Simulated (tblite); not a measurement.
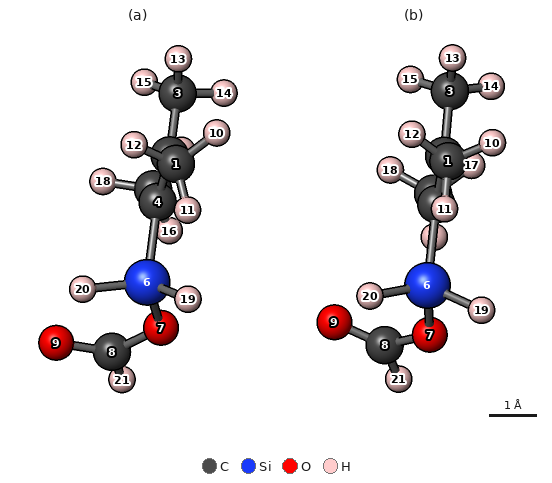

The structure of C6H12O2Si before (left) and after (right) a relaxation, at one scale.

The picture is a ball-and-stick view, seen from a free direction.

The calculation used tblite 0.8.0, GFN2-xTB geometry optimisation, gas phase. 

Q: Describe what moved and what it gained.

A: The largest move after the best rigid fit is that of an H atom, 0.58 Å. Largest moves by element: H 0.58 Å, O 0.50 Å, C 0.17 Å, Si 0.13 Å. Near-neighbour distances that change, for instance: C–O 1.385 → 1.304 Å, O–Si 1.753 → 1.678 Å, C–O 1.263 → 1.195 Å, C–H 1.143 → 1.090 Å. Among the angles between lasting bonds that change: O–Si–H 111.6° → 96.2°, O–C–H 118.3° → 110.7°, C–Si–H 107.2° → 113.7°. Among other motions, groups turn about O–Si by about 30°, C–C by about 20°. Over 108 geometry steps the energy falls by 0.950 eV.

Time and hardware: the GFN2-xTB geometry optimisation behind this (21 atoms in its input) took 1.7 s of wall time on one thread of Arm Neoverse N1, with a peak memory of 0.18 GiB. The host was shared with other jobs, which can slow a run.
